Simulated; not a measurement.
# Metal on semiconductor: Si/CaF2/NiSi2, part 4 of 5

Aim: where the metal's Fermi level sits in the semiconductor's gap in Si/CaF2/NiSi2, and what the stack passes. The semiconductor is Si diamond(111), undoped, with its far face capped by hydrogen, and the metal is NiSi2 fluorite(111), with CaF2 fluorite(111) between them (whole trilayers). After relaxation the nearest pair at the metal is Si–F at 3.74 Å, at a slant, too long for a bond. The common net has a side of 3.868 Å, which strains the semiconductor by +0.0 %, the layer between by -0.7 % and the metal by +0.7 %, against typed lattice constants near PBE's. The first steps treat the bulk crystals alone.

PBE DFT, plane waves, PAW files (the session's first sound run).

So far. Step 4 (Relaxing the interfaces): The largest force component on a free atom ends at 0.018 eV/Å. At one or more of this run's solves the program warned of density in the dipole ramp over its bound, where dipole, forces and levels can be off. Step 5 (T(E) from the semiconductor into the metal, atomic …): The semiconductor's channels close between -0.35 and +0.30 eV. In the worse lead the potential repeats within 9.7 meV, which the program lets pass.

## (6) T(E) from the semiconductor into the metal, atomic planes in the barrier 9, gap between the electrodes 14.02 Å

Level of this step: PBE DFT, plane waves, PAW files; ballistic transmission by layer matching between semi-infinite leads.

System of this step: Si/CaF2/NiSi2. The cell holds 56 atoms: 37 Si, 6 F, 3 Ca, 9 Ni and 1 H. Cell: a = 3.868 Å, b = 3.868 Å, c = 98.387 Å, α = 90.0°, β = 90.0°, γ = 120.0°. Regions: left electrode, 20 atoms (20 Si); barrier, 9 atoms (6 F and 3 Ca); right electrode, 26 atoms (17 Si and 9 Ni). Vacuum lies along c.

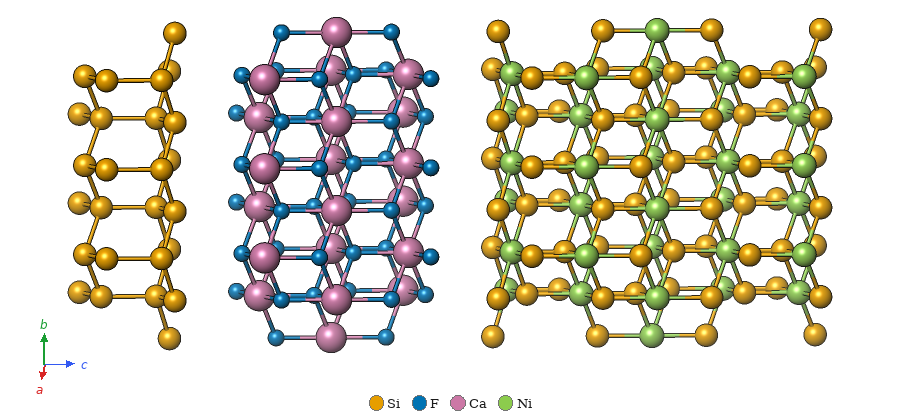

The cell of this step (silicon orange, fluorine blue, calcium pink, nickel green, hydrogen grey). Drawn is a stretch of 32 Å of the 70 Å that the atoms span along c, seen along the normal of the bc plane, with neighbouring cells across it.

A thicker layer between them.

The input, input.yaml:

```yaml
crystal:
  lattice:
    - [3.868, 0.0, 0.0]
    - [-1.934, 3.3497862618, 0.0]
    - [0.0, 0.0, 98.3871213186]
  atoms:
    - { symbol: Si, position: [0.66666667, 0.33333333, 0.1575409443] }
    - { symbol: Si, position: [0.0, 0.0, 0.165565455] }
    - { symbol: Si, position: [0.0, 0.0, 0.1896389869] }
    - { symbol: Si, position: [0.33333333, 0.66666667, 0.1976634975] }
    - { symbol: Si, position: [0.33333333, 0.66666667, 0.2217370295] }
    - { symbol: Si, position: [0.66666667, 0.33333333, 0.2297615401] }
    - { symbol: Si, position: [0.66666667, 0.33333333, 0.2538350721] }
    - { symbol: Si, position: [0.0, 0.0, 0.2618595827] }
    - { symbol: Si, position: [0.0, 0.0, 0.2859331147] }
    - { symbol: Si, position: [0.33333333, 0.66666667, 0.2939576253] }
    - { symbol: Si, position: [0.33333333, 0.66666667, 0.3180311573] }
    - { symbol: Si, position: [0.66666667, 0.33333333, 0.3260556679] }
    - { symbol: Si, position: [0.66666667, 0.33333333, 0.3501291999] }
    - { symbol: Si, position: [0.0, 0.0, 0.3581537105] }
    - { symbol: Si, position: [0.0, 0.0, 0.3822272425] }
    - { symbol: Si, position: [0.33333333, 0.66666667, 0.3902517531] }
    - { symbol: Si, position: [0.33333333, 0.66666667, 0.414325285] }
    - { symbol: Si, position: [0.66666667, 0.33333333, 0.4223497957] }
    - { symbol: Si, position: [0.66666667, 0.33333333, 0.4466075219] }
    - { symbol: Si, position: [0.0, 0.0, 0.4532146966] }
    - { symbol: F, position: [0.33333333, 0.66666667, 0.4836088692] }
    - { symbol: Ca, position: [0.66666667, 0.33333333, 0.4920090831] }
    - { symbol: F, position: [0.0, 0.0, 0.500215454] }
    - { symbol: F, position: [0.66666667, 0.33333333, 0.516198168] }
    - { symbol: Ca, position: [0.0, 0.0, 0.5244700668] }
    - { symbol: F, position: [0.33333333, 0.66666667, 0.5326959148] }
    - { symbol: F, position: [0.0, 0.0, 0.5486871623] }
    - { symbol: Ca, position: [0.33333333, 0.66666667, 0.5569253105] }
    - { symbol: F, position: [0.66666667, 0.33333333, 0.5652141168] }
    - { symbol: Si, position: [0.0, 0.0, 0.5957459167] }
    - { symbol: Ni, position: [0.33333333, 0.66666667, 0.6025822373] }
    - { symbol: Si, position: [0.66666667, 0.33333333, 0.6098547548] }
    - { symbol: Si, position: [0.33333333, 0.66666667, 0.6258230707] }
    - { symbol: Ni, position: [0.66666667, 0.33333333, 0.6338299821] }
    - { symbol: Si, position: [0.0, 0.0, 0.6418368935] }
    - { symbol: Si, position: [0.66666667, 0.33333333, 0.6578052094] }
    - { symbol: Ni, position: [0.0, 0.0, 0.6658121209] }
    - { symbol: Si, position: [0.33333333, 0.66666667, 0.6738190323] }
    - { symbol: Si, position: [0.0, 0.0, 0.6897873482] }
    - { symbol: Ni, position: [0.33333333, 0.66666667, 0.6977942597] }
    - { symbol: Si, position: [0.66666667, 0.33333333, 0.7058011711] }
    - { symbol: Si, position: [0.33333333, 0.66666667, 0.721769487] }
    - { symbol: Ni, position: [0.66666667, 0.33333333, 0.7297763984] }
    - { symbol: Si, position: [0.0, 0.0, 0.7377833099] }
    - { symbol: Si, position: [0.66666667, 0.33333333, 0.7537516258] }
    - { symbol: Ni, position: [0.0, 0.0, 0.7617585372] }
    - { symbol: Si, position: [0.33333333, 0.66666667, 0.7697654486] }
    - { symbol: Si, position: [0.0, 0.0, 0.7857337645] }
    - { symbol: Ni, position: [0.33333333, 0.66666667, 0.793740676] }
    - { symbol: Si, position: [0.66666667, 0.33333333, 0.8017475874] }
    - { symbol: Si, position: [0.33333333, 0.66666667, 0.8177159033] }
    - { symbol: Ni, position: [0.66666667, 0.33333333, 0.8257228148] }
    - { symbol: Si, position: [0.0, 0.0, 0.8337297262] }
    - { symbol: Si, position: [0.66666667, 0.33333333, 0.8496980421] }
    - { symbol: Ni, position: [0.0, 0.0, 0.8577049535] }
    - { symbol: H, position: [0.66666667, 0.33333333, 0.1422950465] }
kpoints:
  mp_grid: { grid: [8, 8, 1] }
scf:
  occupations: { method: fermi_dirac, width: 0.1 }
  max_iter: 150
hamiltonian:
  xc: pbe
efield:
  axis: 3
  dipole_correction: true
output:
  transmission:
    kmesh: [12, 12]
    e_range: [-2.5, 2.5]
    de: 0.05
    leads: [[8, 10], [41, 44]]
  dos: { projected: true, e_range: [-6, 5], de: 0.05 }
  write_potential: true
  write_density: true
  volumetric_format: npy
```

Run with:

```bash
$ dft run input.yaml --threads 8 --pin off --max-ram 24576MiB --backend cpu --events-out ev --progress --plain --runs-dir out
```

Numbers of over 12 decimals in the logs are rounded to 6 here.

What it wrote:

```text
[...]
Crystal: 56 atoms, lattice volume = 1274.799 Å³
Basis set: ecut = 420 eV, 25121 PW (Γ)
Bands: 248, of which v1, the nominal top of the filled ones, is band 192 counted from 1 (191 counted from 0)
Symmetry: 6 space group operations
[...]
k-points: 10 of 64 (time reversal used)
[...]
SCF iter   1: F=—  HF=-86423.360821 eV  |F-HF|=—  |Δ(HF+E_count)|=         —  Δρ=1.05e-2  dr2=7.45e1  ethr=1.77e-3  p=-0.023 e·Å  D=-3.21e-3 V/Å  ΔV_dip=0.32 eV  dr2_dipole=3.78e1  V_vac-E_F(+/−)=3.75/3.43 eV  ⟨swp⟩=8.6  Hψ=12774  notcnv=0  defer=113
[...]
SCF iter  17: F=-86423.078769 eV  HF=-86423.078768 eV  |F-HF|=6.20e-7  |Δ(HF+E_count)|=   1.32e-9  Δρ=1.94e-6  dr2=8.50e-8  ethr=2.61e-11  p=0.021 e·Å  D=2.98e-3 V/Å  ΔV_dip=-0.29 eV  dr2_dipole=3.41e-8  V_vac-E_F(+/−)=4.04/4.34 eV  ⟨swp⟩=16.9  Hψ=12293  notcnv=0
SCF 1 converged in 17 iterations: F = -86423.078769 eV  dr2 = 8.50e-8
[...]
transmission: 157 of 1501 steps passed
transmission: 305 of 1501 steps passed
[...]
transmission: 1501 of 1501 steps passed
[...]
SCF converged after 17 iterations
Free energy (F): -86423.078769 eV
[...]
Internal energy: -86422.721371 eV  (E = F + TS)
E sigma→0 (E₀):  -86422.900070 eV
Entropy (-TS):   -0.357397 eV (-6.382 meV/atom)
Fermi energy:    4.914964 eV
Dipole field:    D = 0.002883 V/Å  (p = 0.020311 e·Å, saw-weighted, corrected)
Work function:   Φ+ = 4.0471 eV   Φ− = 4.3307 eV
[...]
--- Band table (eV; the first three rows and the last of 10) ---
  k-point 0: bands = [... 188 lower, 5.6050, 5.6434, 5.8134, 6.0441, 6.0441, 6.0871, 6.0977, 6.1571, ... 52 higher]
  k-point 1: bands = [... 188 lower, 5.2491, 5.2873, 5.5135, 5.5925, 5.6046, 5.6483, 5.7940, 5.9824, ... 52 higher]
  k-point 2: bands = [... 188 lower, 4.5657, 4.6248, 4.8492, 4.8983, 5.0080, 5.0203, 5.1865, 5.3612, ... 52 higher]
  k-point 9: bands = [... 188 lower, 3.4232, 3.8400, 4.0083, 4.5693, 4.7048, 4.7364, 5.3157, 5.5906, ... 52 higher]
--- Transmission ---
  basis      : 121 plane waves across, 79 finite elements along
  points     : 19, standing for a mesh of 12 x 12
[...]
channels       : 0.000000e0 a spin
[...]
slowest decay  : 0.0823 /Å at (0.0000, 0.0000)
[...]
channels       : 1.076389e0 a spin
[...]
slowest decay  : 0.0388 /Å at (0.3333, 0.1667)
  junction   : crystal 0 to crystal 1, 29.71 to 70.23 Å
    transmission   : 0.000000e0 a spin
[...]
```

Elapsed: 3.5 min, on 8 threads of Intel Xeon Platinum 8375C at 2.90GHz (Ice Lake), shared host; peak memory 11 GiB; 26 min of CPU time.

This step gave:

- free energy: -86423.0788 eV
- Fermi energy: 4.915 eV
- potential step in the lower lead: 2.4 meV
- dipole along the normal: 0.02031 e·Å
- dipole field: 0.002883 V/Å

One spin. The transmission, zone mean by energy, zero at the Fermi level:

```tsv
energy (eV)	transmission, zone mean
-2.500	1.8e-7
-2.000	1.1e-7
-1.500	9.3e-8
-1.000	9.0e-8
-0.500	3.3e-8
0.000	0
0.500	5.3e-9
1.000	7.5e-9
1.500	1.9e-7
2.000	5.6e-7
2.100	1.1e-5
2.200	1.0e-5
2.300	1.0e-5
2.500	8.9e-6
```

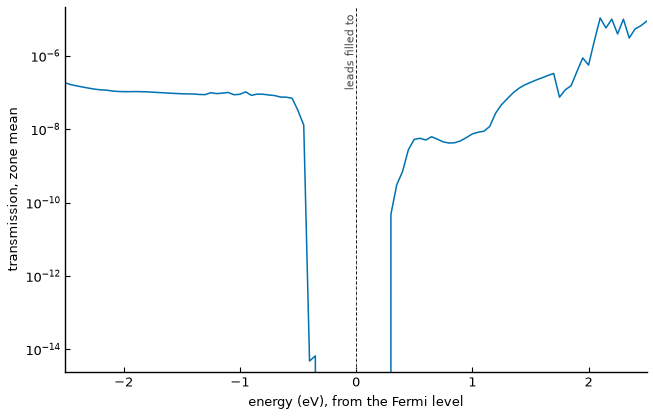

Transmission, zone mean, plotted against energy.

One spin. The open channels, zone mean by energy, zero at the Fermi level:

```tsv
energy (eV)	lower lead	upper lead
-2.5000	1.59	1.76
-2.2500	1.63	1.76
-2.0000	1.59	1.80
-1.7500	1.30	1.84
-1.5000	1.05	1.59
-1.2500	0.812	1.48
-1.0000	0.562	1.02
-0.7500	0.312	0.979
-0.5000	0.146	0.681
-0.2500	0	0.868
0.0000	0	1.08
0.2500	0	1.24
0.5000	0.208	1.51
0.7500	0.333	1.76
1.0000	0.667	2.01
1.2500	0.986	1.76
1.5000	1.36	1.34
1.7500	1.99	0.625
2.0000	2.15	1.45
2.2500	2.38	2.95
2.5000	1.78	2.92
```

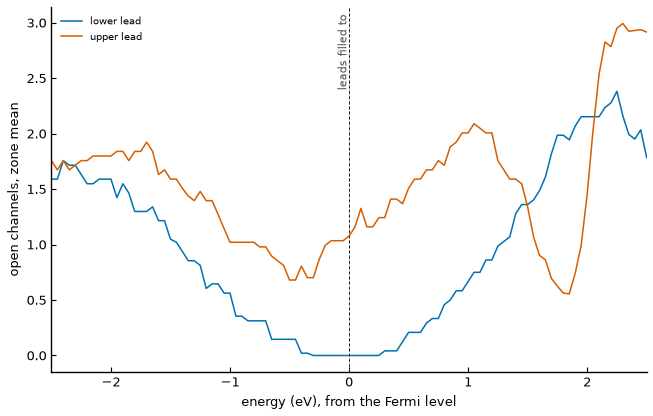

Open channels, zone mean, plotted against energy.

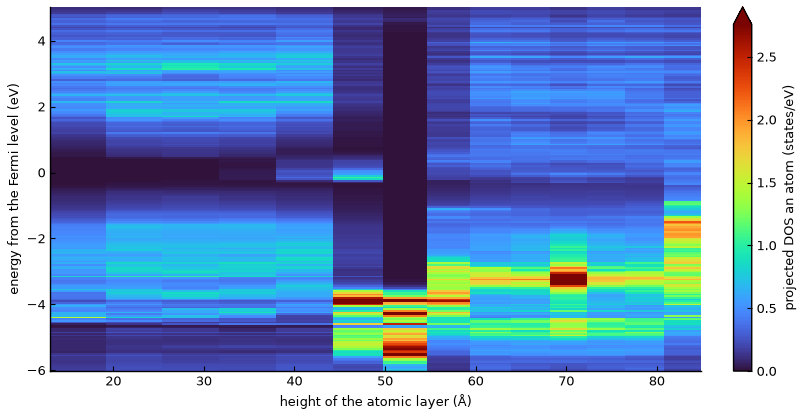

Projected DOS an atom over height of the atomic layer and energy from the Fermi level. Layers: H Si Si Si Si Si Si Si Si Si Si Si Si Si Si Si Si Si Si Si Si F Ca F F Ca F F Ca F Si Ni Si Si Ni Si Si Ni Si Si Ni Si Si Ni Si Si Ni Si Si Ni Si Si Ni Si Si Ni; projections on atoms miss part of the total, and the computed bands can run out at the top of the range; a column is the mean of 4 neighbouring layers, the last of those left over.

The semiconductor's channels close between -0.35 and +0.30 eV. In the worse lead the potential repeats within 9.7 meV, which the program lets pass.

## (7) The contact's transmission, atomic planes in the barrier 12, gap between the electrodes 17.22 Å

System of this step: Si/CaF2/NiSi2. The cell holds 59 atoms: 37 Si, 8 F, 4 Ca, 9 Ni and 1 H. Its edges and angles: a = 3.868 Å, b = 3.868 Å, c = 101.584 Å, α = 90.0°, β = 90.0°, γ = 120.0°. Regions: left electrode, 20 atoms (20 Si); barrier, 12 atoms (8 F and 4 Ca); right electrode, 26 atoms (17 Si and 9 Ni). Vacuum lies along c.

A thicker layer between them.

The input, input.yaml:

```yaml
crystal:
  lattice:
    - [3.868, 0.0, 0.0]
    - [-1.934, 3.3497862618, 0.0]
    - [0.0, 0.0, 101.5836199462]
  atoms:
    - { symbol: Si, position: [0.66666667, 0.33333333, 0.1525836548] }
    - { symbol: Si, position: [0.0, 0.0, 0.1603556608] }
    - { symbol: Si, position: [0.0, 0.0, 0.1836716788] }
    - { symbol: Si, position: [0.33333333, 0.66666667, 0.1914436848] }
    - { symbol: Si, position: [0.33333333, 0.66666667, 0.2147597027] }
    - { symbol: Si, position: [0.66666667, 0.33333333, 0.2225317087] }
    - { symbol: Si, position: [0.66666667, 0.33333333, 0.2458477267] }
    - { symbol: Si, position: [0.0, 0.0, 0.2536197327] }
    - { symbol: Si, position: [0.0, 0.0, 0.2769357506] }
    - { symbol: Si, position: [0.33333333, 0.66666667, 0.2847077566] }
    - { symbol: Si, position: [0.33333333, 0.66666667, 0.3080237746] }
    - { symbol: Si, position: [0.66666667, 0.33333333, 0.3157957806] }
    - { symbol: Si, position: [0.66666667, 0.33333333, 0.3391117986] }
    - { symbol: Si, position: [0.0, 0.0, 0.3468838045] }
    - { symbol: Si, position: [0.0, 0.0, 0.3701998225] }
    - { symbol: Si, position: [0.33333333, 0.66666667, 0.3779718285] }
    - { symbol: Si, position: [0.33333333, 0.66666667, 0.4012878465] }
    - { symbol: Si, position: [0.66666667, 0.33333333, 0.4090598525] }
    - { symbol: Si, position: [0.66666667, 0.33333333, 0.4325542687] }
    - { symbol: Si, position: [0.0, 0.0, 0.4389535376] }
    - { symbol: F, position: [0.33333333, 0.66666667, 0.4683913067] }
    - { symbol: Ca, position: [0.66666667, 0.33333333, 0.4765271938] }
    - { symbol: F, position: [0.0, 0.0, 0.4844753375] }
    - { symbol: F, position: [0.66666667, 0.33333333, 0.4999551287] }
    - { symbol: Ca, position: [0.0, 0.0, 0.5079667384] }
    - { symbol: F, position: [0.33333333, 0.66666667, 0.5159337462] }
    - { symbol: F, position: [0.0, 0.0, 0.5314218024] }
    - { symbol: Ca, position: [0.33333333, 0.66666667, 0.5394334121] }
    - { symbol: F, position: [0.66666667, 0.33333333, 0.54740042] }
    - { symbol: F, position: [0.33333333, 0.66666667, 0.5628884762] }
    - { symbol: Ca, position: [0.66666667, 0.33333333, 0.5708673972] }
    - { symbol: F, position: [0.0, 0.0, 0.5788953824] }
    - { symbol: Si, position: [0.33333333, 0.66666667, 0.6084664481] }
    - { symbol: Ni, position: [0.66666667, 0.33333333, 0.6150876524] }
    - { symbol: Si, position: [0.0, 0.0, 0.6221313279] }
    - { symbol: Si, position: [0.66666667, 0.33333333, 0.637597174] }
    - { symbol: Ni, position: [0.0, 0.0, 0.6453521346] }
    - { symbol: Si, position: [0.33333333, 0.66666667, 0.6531070952] }
    - { symbol: Si, position: [0.0, 0.0, 0.6685729413] }
    - { symbol: Ni, position: [0.33333333, 0.66666667, 0.6763279018] }
    - { symbol: Si, position: [0.66666667, 0.33333333, 0.6840828624] }
    - { symbol: Si, position: [0.33333333, 0.66666667, 0.6995487085] }
    - { symbol: Ni, position: [0.66666667, 0.33333333, 0.7073036691] }
    - { symbol: Si, position: [0.0, 0.0, 0.7150586297] }
    - { symbol: Si, position: [0.66666667, 0.33333333, 0.7305244758] }
    - { symbol: Ni, position: [0.0, 0.0, 0.7382794363] }
    - { symbol: Si, position: [0.33333333, 0.66666667, 0.7460343969] }
    - { symbol: Si, position: [0.0, 0.0, 0.761500243] }
    - { symbol: Ni, position: [0.33333333, 0.66666667, 0.7692552036] }
    - { symbol: Si, position: [0.66666667, 0.33333333, 0.7770101642] }
    - { symbol: Si, position: [0.33333333, 0.66666667, 0.7924760103] }
    - { symbol: Ni, position: [0.66666667, 0.33333333, 0.8002309708] }
    - { symbol: Si, position: [0.0, 0.0, 0.8079859314] }
    - { symbol: Si, position: [0.66666667, 0.33333333, 0.8234517775] }
    - { symbol: Ni, position: [0.0, 0.0, 0.8312067381] }
    - { symbol: Si, position: [0.33333333, 0.66666667, 0.8389616987] }
    - { symbol: Si, position: [0.0, 0.0, 0.8544275448] }
    - { symbol: Ni, position: [0.33333333, 0.66666667, 0.8621825053] }
    - { symbol: H, position: [0.66666667, 0.33333333, 0.1378174947] }
kpoints:
  mp_grid: { grid: [8, 8, 1] }
scf:
  occupations: { method: fermi_dirac, width: 0.1 }
  max_iter: 150
hamiltonian:
  xc: pbe
efield:
  axis: 3
  dipole_correction: true
output:
  transmission:
    kmesh: [12, 12]
    e_range: [-2.5, 2.5]
    de: 0.05
    leads: [[8, 10], [44, 47]]
  dos: { projected: true, e_range: [-6, 5], de: 0.05 }
  write_potential: true
  write_density: true
  volumetric_format: npy
```

What it wrote:

```text
[...]
Crystal: 59 atoms, lattice volume = 1316.216 Å³
Basis set: ecut = 420 eV, 25959 PW (Γ)
Bands: 263, of which v1, the nominal top of the filled ones, is band 204 counted from 1 (203 counted from 0)
Symmetry: 6 space group operations
[...]
k-points: 10 of 64 (time reversal used)
[...]
points     : 19, standing for a mesh of 12 x 12
[...]
channels       : 0.000000e0 a spin
[...]
slowest decay  : 0.0822 /Å at (0.0000, 0.0000)
[...]
channels       : 1.076389e0 a spin
[...]
slowest decay  : 0.0388 /Å at (0.3333, 0.1667)
  junction   : crystal 0 to crystal 1, 29.71 to 73.42 Å
    transmission   : 0.000000e0 a spin
[...]
[key lines of the parts left out:]
SCF converged after 17 iterations
Free energy (F): -89862.887161 eV
Fermi energy:    4.974774 eV
Dipole field:    D = 0.002792 V/Å  (p = 0.020312 e·Å, saw-weighted, corrected)
Work function:   Φ+ = 4.0469 eV   Φ− = 4.3306 eV
```

The job ended after 3.8 min (8 threads; peak memory 12 GiB).

One spin. Transmission, zone mean against energy, zero at the Fermi level:

```tsv
energy (eV)	transmission, zone mean
-2.5000	4.5e-9
-2.2500	2.8e-9
-2.0000	2.2e-9
-1.7500	2.1e-9
-1.5000	1.9e-9
-1.2500	1.9e-9
-1.0000	1.8e-9
-0.7500	1.8e-9
-0.5000	6.7e-10
-0.2500	0
0.0000	0
0.2500	0
0.5000	1.6e-11
0.7500	1.6e-11
1.0000	4.5e-11
1.2500	1.6e-9
1.5000	8.2e-9
1.7500	2.3e-9
2.0000	1.9e-8
2.1000	4.2e-7
2.2000	4.3e-7
2.2500	2.0e-7
2.3000	6.3e-7
2.5000	5.1e-7
```

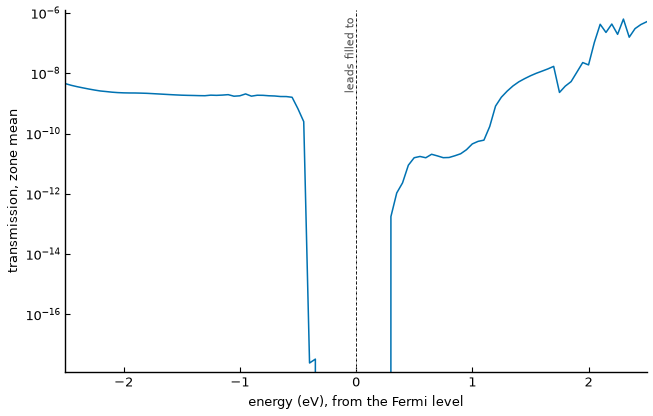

Transmission, zone mean, plotted against energy.

The semiconductor's channels close between -0.35 and +0.30 eV. In the worse lead the potential repeats within 9.7 meV, which the program lets pass.

[end of part 4 of 5]

[Logs are printed without paths, hosts, clocks, repeated set-up lines and the standing remarks that a program may print on its own settings, such as how far it seeks lower states.]

[Hosts, paths, dates, database ids (printed as entryN), source tags and the programs' standing remarks are cut or masked in the printed files.]
